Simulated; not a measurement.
## Stack of In2S2 under alpha-Al2Se3 ferroelectric layer, shifted by a third of the diagonal in a perpendicular field

Wanted: the out-of-plane response of the stack of In2S2 under alpha-Al2Se3 ferroelectric layer, shifted by a third of the diagonal. A positive field points along +c.

Calculated with an electronic-structure code; plane-wave DFT, PBE-D3(BJ), built-in PAW.

## Step 1: Starting point

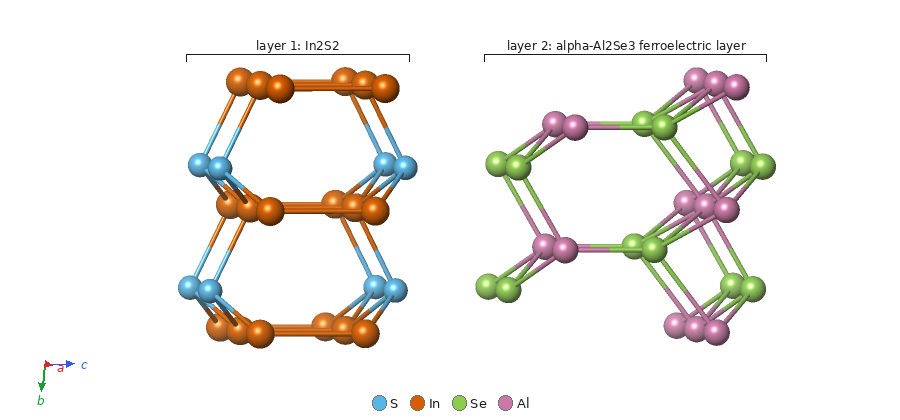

Start, viewed from the side, with the c axis across the page; sulfur blue, indium orange, selenium green, aluminium pink. 2×2×1 cells are drawn. Some periodic images of atoms are drawn too.

The cell holds 9 atoms: 2 S, 2 In, 3 Se and 2 Al. Cell: a = 3.845 Å, b = 3.845 Å, c = 60.375 Å, α = 90.0°, β = 90.0°, γ = 120.0°. Regions: layer 1: In2S2, 4 atoms (2 S and 2 In); layer 2: alpha-Al2Se3 ferroelectric layer, 5 atoms (3 Se and 2 Al). Vacuum lies along c.

Structure file:

```cif
data_structure
_symmetry_space_group_name_H-M 'P 1'
_symmetry_Int_Tables_number 1
_cell_length_a 3.8450
_cell_length_b 3.8450
_cell_length_c 60.3747
_cell_angle_alpha 90.000
_cell_angle_beta 90.000
_cell_angle_gamma 120.000
_cell_volume 773.00
loop_
_atom_site_label
_atom_site_type_symbol
_atom_site_fract_x
_atom_site_fract_y
_atom_site_fract_z
_atom_site_occupancy
S1 S 0.33333 0.66667 0.37847 1
In2 In 0.00000 0.00000 0.39646 1
In3 In 0.00000 0.00000 0.44350 1
S4 S 0.33333 0.66667 0.46149 1
Se5 Se 0.33333 0.66667 0.51201 1
Al6 Al 0.66667 0.33333 0.53305 1
Se7 Se 0.66667 0.33333 0.57296 1
Al8 Al 0.00000 0.00000 0.60083 1
Se9 Se 0.33333 0.66667 0.62153 1
```

## Step 2: Relaxation

The starting cell is a guess, so the in-plane lattice and the atoms are relaxed first, with the slab cut off from its images along the normal.

input.yaml reads:

```yaml
crystal:
  lattice:
    - [3.845, 0.0, 0.0]
    - [-1.9225, 3.3298676776, 0.0]
    - [0.0, 0.0, 60.3746745579]
  atoms:
    - { symbol: S, position: [0.3333333333, 0.6666666667, 0.378469949] }
    - { symbol: In, position: [0.0, 0.0, 0.396462229] }
    - { symbol: In, position: [0.0, 0.0, 0.44350182] }
    - { symbol: S, position: [0.3333333333, 0.6666666667, 0.4614941] }
    - { symbol: Se, position: [0.3333333333, 0.6666666667, 0.5120119707] }
    - { symbol: Al, position: [0.6666666667, 0.3333333333, 0.5330470634] }
    - { symbol: Se, position: [0.6666666667, 0.3333333333, 0.5729644628] }
    - { symbol: Al, position: [0.0, 0.0, 0.6008260057] }
    - { symbol: Se, position: [0.3333333333, 0.6666666667, 0.621530051] }
  periodic: [true, true, false]
kpoints:
  mp_grid: { grid: [12, 12, 1] }
hamiltonian:
  xc: pbe
  dispersion: d3bj
scf:
  occupations: { method: fermi_dirac, width: 0.05 }
  convergence: { dr2_threshold: 1.0e-09 }
relax:
  f_tol: 0.004
  max_steps: 90
  cell: {}
output:
  write_potential: true
  write_density: true
  volumetric_format: npy
```

Launch:

```console
$ dft run input.yaml --threads 4 --pin off --max-ram 8192MiB --backend cpu --events-out ev --progress --plain --runs-dir out
```

Numbers of over 12 decimals in the logs are rounded to 6 here.

The log of the run:

```text
Warning: relax.cell: scf.convergence.dr2_threshold = 1e-9 eV is looser than the 1.47822193651e-10 eV advised for a relaxation that steers and ends on the stress (1e-10 eV for each atom of the cell: 9, times the square of relax.cell.stress_2d_tol = 0.05 N/m over 24.7 Å (the atoms' height at the walk's start and 5 Å past either face), 2.026e-2 GPa, over a crystal's default 0.05). What an SCF threshold leaves in a stress goes as its square root, and in the free energy as the threshold itself, and one threshold admits the most on a small cell: [figures from the program's tests cut] Set scf.convergence.dr2_threshold to 1.47822193651e-10 eV or tighter. [rest of the remark cut]
Engine: dft, x86_64-unknown-linux-gnu
Pseudopotentials: kind: paw
Pseudopotential: S, paw, valence charge 6, recommended cutoff 420 eV (normal), S.paw
Pseudopotential: In, paw, valence charge 13, recommended cutoff 420 eV (normal), In.paw
Pseudopotential: Se, paw, valence charge 16, recommended cutoff 420 eV (normal), Se.paw
Pseudopotential: Al, paw, valence charge 3, recommended cutoff 420 eV (normal), Al.paw
Functional definition: PBE
  parameter kappa = 0.804
  parameter beta = 0.066725
  exchange = pbe_x(kappa = kappa, mu = beta*pi^2/3)
  correlation = pbe_c(beta = beta)
Crystal: 9 atoms, lattice volume = 772.998 Å³
Basis set: ecut = 420 eV, 15045 PW (Γ), exchange–correlation on 54×54×810 points (8 copies of the dense FFT grid, shifted against one another)
Bands: 56, of which v1, the nominal top of the filled ones, is band 46 counted from 1 (45 counted from 0)
Symmetry: 6 space group operations
Space group: P3m1 (ITA 156), of the structure as read, at distance tolerance 9.2e-5 Å
k-points: 19 of 144 (time reversal used)
Non-local potential: S, projectors of the file, l = 0: 2, l = 1: 2, l = 2: 2
Non-local potential: In, projectors of the file, l = 0: 2, l = 1: 2, l = 2: 2, l = 3: 2
Non-local potential: Se, projectors of the file, l = 0: 2, l = 1: 2, l = 2: 3, l = 3: 1
Non-local potential: Al, projectors of the file, l = 0: 2, l = 1: 2, l = 2: 1
PAW form: soft (Blöchl's): semilocal exchange-correlation on the pseudo side does not see the compensation charge
PAW one-centre angular grid: S, 110 points (default); XC on 64 Gauss nodes
PAW one-centre angular grid: In, 590 points (default); XC on 64 Gauss nodes
PAW one-centre angular grid: Se, 590 points (default); XC on 64 Gauss nodes
PAW one-centre angular grid: Al, 110 points (default); XC on 64 Gauss nodes
Initial density: superposition of atomic densities (neutral atoms: chi_scale 0, normalization atom), corrected by the library's trained network
Initial wavefunctions: pseudopotential atomic-orbital guess
Functional: x = pbe(κ = 0.804, μ = 0.219515), c = pbe(β = 0.066725)
SCF iter   1: F=—  HF=-30490.051100 eV  |F-HF|=—  |Δ(HF+E_count)|=         —  Δρ=1.37e-3  dr2=5.46e-1  ethr=1.77e-3  ⟨swp⟩=15.0  Hψ=6406  notcnv=0  defer=18
preconditioner: auto → Resta (q_TF=auto, 1.913 Å⁻¹)  ε∞=1.8  [insulator: Δε(μ)=1.402 eV  Ē_g=11.903 eV  σ=0.050 eV  W_gap=1.00  n_scr=78 (ndim 8)  ℏωp=10.5 eV  f_vac=0.698  D(μ)=0.00/eV (n_scr^D=0)  ε∞_Penn≈1.8  vacuum switching on, ρ_ref=1.0e-2 e/Å³]
SCF iter   2: F=—  HF=-30490.459469 eV  |F-HF|=—  |Δ(HF+E_count)|=   4.08e-1  Δρ=8.00e-3  dr2=4.59e1  ethr=5.94e-4  ⟨swp⟩=5.2  Hψ=1921  notcnv=0  defer=65  recentre
preconditioner: auto → LDOS  [metal: Δε(μ)=0.062 eV  Ē_g=11.955 eV  σ=0.050 eV  W_gap=0.28  n_scr=78 (ndim 8)  ℏωp=10.5 eV  f_vac=0.698  D(μ)=5.60/eV (n_scr^D=22)  β→1.0]
SCF iter   3: F=—  HF=-30490.035407 eV  |F-HF|=—  |Δ(HF+E_count)|=   4.24e-1  Δρ=1.01e-3  dr2=3.99e-1  ethr=5.94e-4  ⟨swp⟩=4.3  Hψ=1820  notcnv=0  defer=42
SCF iter   4: F=—  HF=-30490.012697 eV  |F-HF|=—  |Δ(HF+E_count)|=   2.27e-2  Δρ=5.60e-4  dr2=1.95e-1  ethr=4.34e-4  ⟨swp⟩=2.0  Hψ=1452  notcnv=0  defer=56
SCF iter   5: F=—  HF=-30490.004901 eV  |F-HF|=—  |Δ(HF+E_count)|=   7.80e-3  Δρ=5.36e-4  dr2=1.26e-1  ethr=2.12e-4  ⟨swp⟩=2.9  Hψ=1282  notcnv=0  defer=83
SCF iter   6: F=—  HF=-30489.999589 eV  |F-HF|=—  |Δ(HF+E_count)|=   5.31e-3  Δρ=3.47e-4  dr2=7.59e-2  ethr=1.37e-4  ⟨swp⟩=1.9  Hψ=1317  notcnv=0  defer=86
SCF iter   7: F=—  HF=-30489.993139 eV  |F-HF|=—  |Δ(HF+E_count)|=   6.45e-3  Δρ=2.18e-4  dr2=2.63e-2  ethr=8.25e-5  ⟨swp⟩=2.4  Hψ=1229  notcnv=0  defer=86
SCF iter   8: F=—  HF=-30489.990523 eV  |F-HF|=—  |Δ(HF+E_count)|=   2.62e-3  Δρ=2.04e-4  dr2=6.60e-3  ethr=2.86e-5  ⟨swp⟩=2.3  Hψ=1409  notcnv=0  defer=82
SCF iter   9: F=—  HF=-30489.989957 eV  |F-HF|=—  |Δ(HF+E_count)|=   5.66e-4  Δρ=1.66e-4  dr2=5.60e-3  ethr=7.17e-6  ⟨swp⟩=3.3  Hψ=1778  notcnv=0  defer=69
SCF iter  10: F=—  HF=-30489.989467 eV  |F-HF|=—  |Δ(HF+E_count)|=   4.90e-4  Δρ=8.34e-5  dr2=8.24e-4  ethr=6.09e-6  ⟨swp⟩=2.3  Hψ=1266  notcnv=0  defer=56
SCF iter  11: F=—  HF=-30489.989432 eV  |F-HF|=—  |Δ(HF+E_count)|=   3.53e-5  Δρ=3.06e-5  dr2=6.24e-5  ethr=8.96e-7  ⟨swp⟩=2.3  Hψ=1358  notcnv=0  defer=56
SCF iter  12: F=—  HF=-30489.989353 eV  |F-HF|=—  |Δ(HF+E_count)|=   7.84e-5  Δρ=1.66e-5  dr2=3.84e-6  ethr=6.79e-8  ⟨swp⟩=2.9  Hψ=1501  notcnv=0  defer=56
SCF iter  13: F=—  HF=-30489.989502 eV  |F-HF|=—  |Δ(HF+E_count)|=   1.49e-4  Δρ=1.38e-5  dr2=1.09e-5  ethr=4.17e-9  ⟨swp⟩=3.2  Hψ=2100  notcnv=0  defer=56
SCF iter  14: F=—  HF=-30489.989501 eV  |F-HF|=—  |Δ(HF+E_count)|=   1.71e-6  Δρ=3.99e-6  dr2=6.15e-7  ethr=4.17e-9  ⟨swp⟩=2.6  Hψ=1468  notcnv=0  defer=56
SCF iter  15: F=—  HF=-30489.989501 eV  |F-HF|=—  |Δ(HF+E_count)|=   3.64e-9  Δρ=2.01e-6  dr2=3.39e-7  ethr=6.68e-10  ⟨swp⟩=2.9  Hψ=1617  notcnv=0  defer=56
SCF iter  16: F=—  HF=-30489.989501 eV  |F-HF|=—  |Δ(HF+E_count)|=   2.76e-8  Δρ=9.95e-7  dr2=6.40e-8  ethr=3.68e-10  ⟨swp⟩=2.6  Hψ=1444  notcnv=0  defer=56
SCF iter  17: F=—  HF=-30489.989501 eV  |F-HF|=—  |Δ(HF+E_count)|=  5.02e-10  Δρ=4.15e-7  dr2=4.13e-9  ethr=6.95e-11  ⟨swp⟩=2.6  Hψ=1504  notcnv=0  defer=56
SCF iter  18: F=-30489.989501 eV  HF=-30489.989501 eV  |F-HF|=4.91e-10  |Δ(HF+E_count)|=   2.58e-9  Δρ=1.44e-7  dr2=1.96e-10  ethr=1.09e-12  ⟨swp⟩=9.1  Hψ=8148  notcnv=0
SCF 1 converged in 18 iterations: F = -30489.989501 eV  dr2 = 1.96e-10
  greatest PAW one-centre occupation: 1.000 electrons in one spin orbital (limit 2), on the Se atom at site 4 (counted from 0), in its partial waves of l = 2
relax step   1: F+E_penalty+E_count = -30489.98950064 eV  Δ(F+E_penalty+E_count) = +0.000e0 eV  max|allowed force component| = 1.777e0 eV/Å  Δτ_max = 0.0000 Å  P = -1.779 N/m  Ω = 772.998 Å³  fix = [c, alpha, beta]  reactions: c -0.000 N/m  (18 SCF iters, accepted)
Crystal: 9 atoms, lattice volume = 768.660 Å³
[...]
relax step   5: F+E_penalty+E_count = -30490.53029491 eV  Δ(F+E_penalty+E_count) = -2.941e-2 eV  max|allowed force component| = 7.943e-2 eV/Å  Δτ_max = 0.0967 Å  P = -0.402 N/m  Ω = 755.126 Å³  energy of the carried Pulay correction = +8.734e-4 eV  fix = [c, alpha, beta]  reactions: c -0.000 N/m  (14 SCF iters, accepted)
[...]
relax step   6: F+E_penalty+E_count = -30490.53332817 eV  Δ(F+E_penalty+E_count) = -3.033e-3 eV  max|allowed force component| = 1.341e-1 eV/Å  Δτ_max = 0.0522 Å  P = -0.292 N/m  Ω = 752.857 Å³  energy of the carried Pulay correction = +9.858e-4 eV  fix = [c, alpha, beta]  reactions: c -0.000 N/m  (11 SCF iters, accepted)
[...]
relax step   7: F+E_penalty+E_count = -30490.53519508 eV  Δ(F+E_penalty+E_count) = -1.867e-3 eV  max|allowed force component| = 1.439e-2 eV/Å  Δτ_max = 0.0273 Å  P = -0.027 N/m  Ω = 751.690 Å³  energy of the carried Pulay correction = +1.044e-3 eV  fix = [c, alpha, beta]  reactions: c -0.000 N/m  (10 SCF iters, accepted)
[...]
relax step   8: F+E_penalty+E_count = -30490.53532440 eV  Δ(F+E_penalty+E_count) = -1.293e-4 eV  max|allowed force component| = 9.626e-3 eV/Å  Δτ_max = 0.0133 Å  P = +0.003 N/m  Ω = 751.419 Å³  energy of the carried Pulay correction = +1.057e-3 eV  fix = [c, alpha, beta]  reactions: c +0.000 N/m  (10 SCF iters, accepted)
[...]
relax step   9: F+E_penalty+E_count = -30490.53533019 eV  Δ(F+E_penalty+E_count) = -5.790e-6 eV  max|allowed force component| = 3.609e-3 eV/Å  Δτ_max = 0.0035 Å  P = +0.004 N/m  Ω = 751.444 Å³  energy of the carried Pulay correction = +1.056e-3 eV  fix = [c, alpha, beta]  reactions: c +0.000 N/m  (8 SCF iters, accepted)
Initial wavefunctions: pseudopotential atomic-orbital guess (no wavefunctions were taken with the density)
iter 1 solved again at ethr=1.58e-7 eV; its pass at ethr=3.10e-3 eV (dr2=1.45e-4 eV) is discarded
SCF iter   1: F=—  HF=-30490.534301 eV  |F-HF|=—  |Δ(HF+E_count)|=         —  Δρ=1.73e-5  dr2=4.05e-7  ethr=1.58e-7  ⟨swp⟩=6.8  Hψ=11304  notcnv=0
preconditioner: auto → Resta (q_TF=auto, 1.923 Å⁻¹)  ε∞=1.8  [insulator: Δε(μ)=0.528 eV  Ē_g=12.112 eV  σ=0.050 eV  W_gap=0.98  n_scr=54 (ndim 8)  ℏωp=10.7 eV  f_vac=0.692  D(μ)=0.01/eV (n_scr^D=0)  ε∞_Penn≈1.8  vacuum switching on, ρ_ref=1.1e-2 e/Å³]
SCF iter   2: F=—  HF=-30490.534352 eV  |F-HF|=—  |Δ(HF+E_count)|=   5.17e-5  Δρ=8.08e-6  dr2=1.59e-7  ethr=4.40e-10  ⟨swp⟩=3.7  Hψ=2726  notcnv=0
SCF iter   3: F=—  HF=-30490.534352 eV  |F-HF|=—  |Δ(HF+E_count)|=   2.24e-7  Δρ=3.45e-6  dr2=5.90e-7  ethr=1.72e-10  ⟨swp⟩=3.1  Hψ=1688  notcnv=0  recentre
SCF iter   4: F=—  HF=-30490.534352 eV  |F-HF|=—  |Δ(HF+E_count)|=   3.96e-8  Δρ=1.81e-6  dr2=3.24e-8  ethr=1.72e-10  ⟨swp⟩=2.4  Hψ=1321  notcnv=0
SCF iter   5: F=—  HF=-30490.534352 eV  |F-HF|=—  |Δ(HF+E_count)|=   7.65e-9  Δρ=4.75e-7  dr2=2.66e-9  ethr=3.52e-11  ⟨swp⟩=2.9  Hψ=1717  notcnv=0
SCF iter   6: F=—  HF=-30490.534352 eV  |F-HF|=—  |Δ(HF+E_count)|=  9.06e-10  Δρ=1.97e-7  dr2=1.40e-9  ethr=1.09e-12  ⟨swp⟩=17.8  Hψ=8541  notcnv=0
SCF iter   7: F=-30490.534352 eV  HF=-30490.534352 eV  |F-HF|=2.87e-10  |Δ(HF+E_count)|=  1.31e-10  Δρ=1.01e-7  dr2=6.22e-11  ethr=1.09e-12  ⟨swp⟩=8.3  Hψ=5556  notcnv=0
SCF 10 converged in 7 iterations: F = -30490.534352 eV  dr2 = 6.22e-11
relax step  10: F+E_penalty+E_count = -30490.53435246 eV  Δ(F+E_penalty+E_count) = +9.777e-4 eV  max|allowed force component| = 3.604e-3 eV/Å  Δτ_max = 0.0000 Å  P = -0.001 N/m  Ω = 751.444 Å³  fix = [c, alpha, beta]  reactions: c -0.000 N/m  stress off target by 9.70e-4 N/m on what of the cell is left free  SCF on the basis re-selected at this cell (its energy is not comparable with the rows above)  (7 SCF iters)
basis re-selected at this cell: Δ(F+E_penalty+E_count) = +9.777e-4 eV, ΔP = -0.005 N/m vs the last step (what re-selecting the basis moved, of the pressure what is left beyond the Pulay correction that the steps carried, after the strain that the cell walked since its last selection, with what the two solves' SCF thresholds leave and, on support functions, any second-order correction that the steps lacked; it is no m [...]
WARN: The output density's exchange-correlation potential varies sharply where the density is thin. Do not read a vacuum level from v_tot or v_xc, or from such a field of the output density. On a cell that repeats whose density bears no net charge and no dipole along the vacuum's axis use v_es (v_loc + v_h of the components); under efield.dipole_correction with no amplitude use v_es + v_field, which holds any externa [...]
SCF converged after 7 iterations
Free energy (F): -30490.534352 eV
Harris-Foulkes:  -30490.534352 eV  (|F-HF|=2.87e-10)
Internal energy: -30490.534183 eV  (E = F + TS)
E sigma→0 (E₀):  -30490.534268 eV
Entropy (-TS):   -0.000169 eV (-0.019 meV/atom)
Fermi energy:    -5.373631 eV
--- Per-component energies (eV) ---
  E_band       = -2469.889232
  E_kinetic    = 1102.991153
  E_local      = -569475.640997  (includes V_loc(G=0)·N_el)
  E_nonlocal   = -976.270985
  E_hartree    = 283786.355036
  E_xc         = -1017.223649
  E_vxc        = -726.376767  (∫ρ·V_xc dr)
  E_paw        = -16179.287917  (= ΣΔE_a)
  E_vpaw       = 32.702073  (= ΣTr[D̂ρ^β])
  E_aug_tail   = -0.001743  (compensation charges beyond the density's cutoff)
  E_ewald      = 272270.889288
  E_disp       = -2.344368  (pairwise vdW)
  E_smearing   = -0.000169  (= −TS)
  E_closure    = -0.000000  (closes the sum)
  Σ components = -30490.534352   (vs F -30490.534352, Δ=0.00e0)
--- Forces (eV/Å), atoms counted from 1 ---
  atom   1  S      0.00000000    -0.00000000    -0.00061777
  atom   2  In     0.00000000     0.00000000     0.00196740
  atom   3  In     0.00000000     0.00000000    -0.00215264
  atom   4  S      0.00000000    -0.00000000     0.00110064
  atom   5  Se     0.00000000     0.00000000    -0.00046514
  atom   6  Al     0.00000000    -0.00000000    -0.00015100
  atom   7  Se     0.00000000     0.00000000    -0.00360331
  atom   8  Al     0.00000000     0.00000000     0.00048520
  atom   9  Se     0.00000000    -0.00000000     0.00344411
  max |Σ_I F_I| component: 7.47e-6 eV/Å
--- 2D stress c σ (N/m, compression-positive) ---
       -0.000970      -0.000000      -0.000000
       -0.000000      -0.000970      -0.000000
       -0.000000      -0.000000      -0.000000
  P = ½ c Tr σ = -0.0010 N/m
--- Band table (eV; the first three rows and the last of 19) ---
  k-point 0: bands = [... 42 lower, -6.1735, -6.1735, -5.7612, -5.7612, -5.1742, -3.9102, -3.6556, -2.6241, ... 6 higher]
  k-point 1: bands = [... 42 lower, -6.4401, -6.3717, -6.0610, -5.7027, -4.8752, -3.4919, -3.2939, -2.2650, ... 6 higher]
  k-point 2: bands = [... 42 lower, -6.8173, -6.7366, -6.3586, -5.7049, -4.3820, -3.0952, -2.9505, -2.2519, ... 6 higher]
  k-point 18: bands = [... 42 lower, -8.2097, -8.0882, -7.5458, -5.9708, -4.6905, -3.7243, -3.3772, -3.1179, ... 6 higher]
  the weakly bound empty levels are not read free of the cell's end (no_gap_told)
--- Relaxed structure (9 steps of the walk, 8 accepted, 1 SCFs on fresh bases) ---
  F+E_penalty+E_count = -30490.53435246 eV   max|allowed force component| = 3.604e-3 eV/Å   (the final SCF, on the basis selected at the relaxed cell)
  cell:  # Å, volume = 751.4441 Å³
    - [3.791016, 0, 0]
    - [-1.895508, 3.283116, 0]
    - [0, 0, 60.3746745579]
  atoms:
    - { symbol: S, position: [0.333333, 0.666667, 0.371119] }
    - { symbol: In, position: [-9.600628718087254e-17, 1.7818394222658302e-17, 0.391692] }
    - { symbol: In, position: [-9.691609439470166e-17, 1.7818394222658302e-17, 0.437949] }
    - { symbol: S, position: [0.333333, 0.666667, 0.458508] }
    - { symbol: Se, position: [0.333333, 0.666667, 0.520063] }
    - { symbol: Al, position: [0.666667, 0.333333, 0.538561] }
    - { symbol: Se, position: [0.666667, 0.333333, 0.576886] }
    - { symbol: Al, position: [-8.827314905990606e-17, 1.7818394222658293e-17, 0.602710] }
    - { symbol: Se, position: [0.333333, 0.666667, 0.622819] }
```

The job ended after 8.6 min (4 threads of AMD EPYC (Zen 3), shared host; peak memory 1.6 GiB).

The steps of the relaxation:

```
step  energy less that of the first step (eV)  largest force component (eV/Å)  volume (Å³)
   1                                   0.0000                          1.7773       773.00
   2                                  -0.3708                          0.6277       768.66
   3                                  -0.5114                          0.3343       763.15
   4                                  -0.5071                          0.6711       753.45
   5                                  -0.5408                          0.0794       755.13
   6                                  -0.5438                          0.1341       752.86
   7                                  -0.5457                          0.0144       751.69
   8                                  -0.5458                          0.0096       751.42
   9                                  -0.5458                          0.0036       751.44
 10*                                  -0.5449                          0.0036       751.44
```

Relaxation steps marked * repeat the geometry before them on a plane-wave basis chosen anew for their cell, so energy and pressure can jump there. Relaxation step 4 was tried and not accepted.

The run keeps the 6 symmetry operations that it works with, so distortions that break them were not tested.

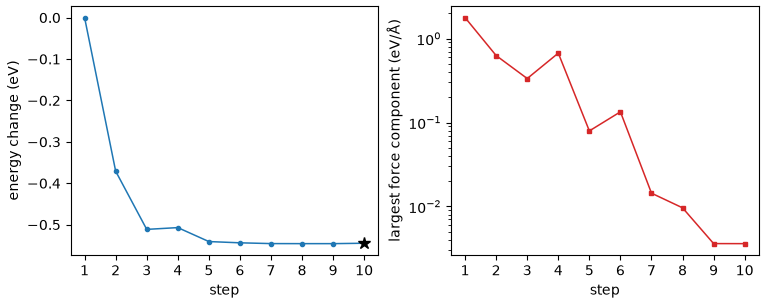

Energy and largest force along the relaxation. Stars mark steps on a basis chosen anew.

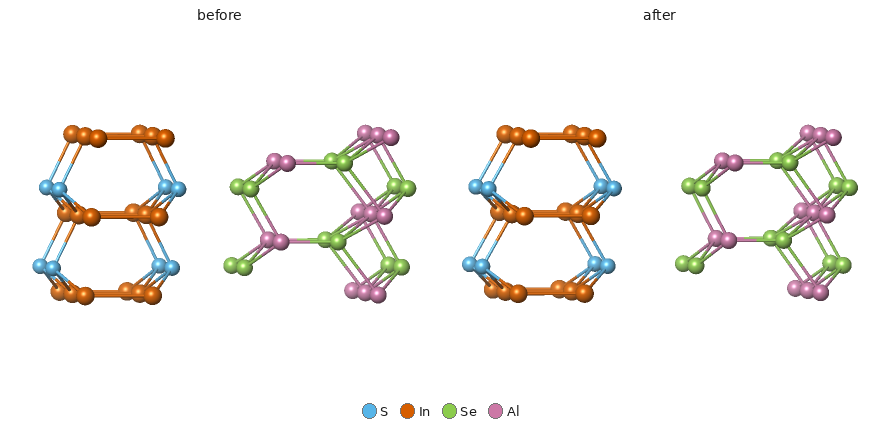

The structure before and after the relaxation, drawn at the same scale.

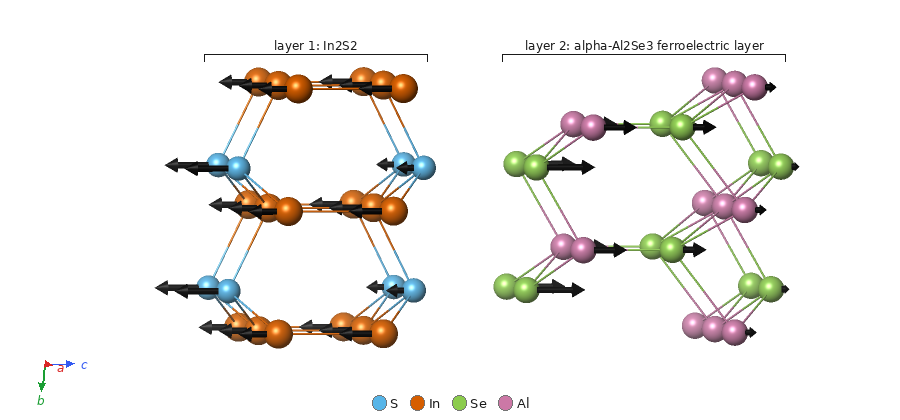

Displacements in the relaxation, exaggerated, measured against the changing cell; the longest in the cell stands for 0.49 Å. 2×2×1 cells are drawn. Some periodic images of atoms are drawn too.

```
cell as run  before  after  change
      a (Å)   3.845  3.791  -1.4 %
      b (Å)   3.845  3.791  -1.4 %
```

The atoms that moved most (Å, along periodic axes as changes of fractional coordinates times the final cell, across vacuum about the mean position):

```
atom     dx     dy      dz  length
 Se5  0.000  0.000   0.486   0.486
  S1  0.000  0.000  -0.444   0.444
 In3  0.000  0.000  -0.335   0.335
 Al6  0.000  0.000   0.333   0.333
 In2  0.000  0.000  -0.288   0.288
 Se7  0.000  0.000   0.237   0.237
  S4  0.000  0.000  -0.180   0.180
 Al8  0.000  0.000   0.114   0.114
```

Final coordinates:

```cif
data_structure
_symmetry_space_group_name_H-M 'P 1'
_symmetry_Int_Tables_number 1
_cell_length_a 3.7910
_cell_length_b 3.7910
_cell_length_c 60.3747
_cell_angle_alpha 90.000
_cell_angle_beta 90.000
_cell_angle_gamma 120.000
_cell_volume 751.44
loop_
_atom_site_label
_atom_site_type_symbol
_atom_site_fract_x
_atom_site_fract_y
_atom_site_fract_z
_atom_site_occupancy
S1 S 0.33333 0.66667 0.37112 1
In2 In 0.00000 0.00000 0.39169 1
In3 In 0.00000 0.00000 0.43795 1
S4 S 0.33333 0.66667 0.45851 1
Se5 Se 0.33333 0.66667 0.52006 1
Al6 Al 0.66667 0.33333 0.53856 1
Se7 Se 0.66667 0.33333 0.57689 1
Al8 Al 0.00000 0.00000 0.60271 1
Se9 Se 0.33333 0.66667 0.62282 1
```

This step gave:

```
energy at zero smearing : -30490.5343 eV
```

The lattice constant a goes from 3.845 to 3.791 Å.

(Part 1 of 2 ends here.)

[Logs are printed without paths, hosts, clocks, repeated set-up lines and the standing remarks that a program may print on its own settings, such as how far it seeks lower states.]

[Hosts, paths, dates, database ids (printed as entryN), source tags and the programs' standing remarks are cut or masked in the printed files.]

[Maps of the electrostatic potential energy from the program leave out the sawtooth potential of an applied field or a dipole correction, so their vacuum need not be flat; planar profiles and work functions include it.]
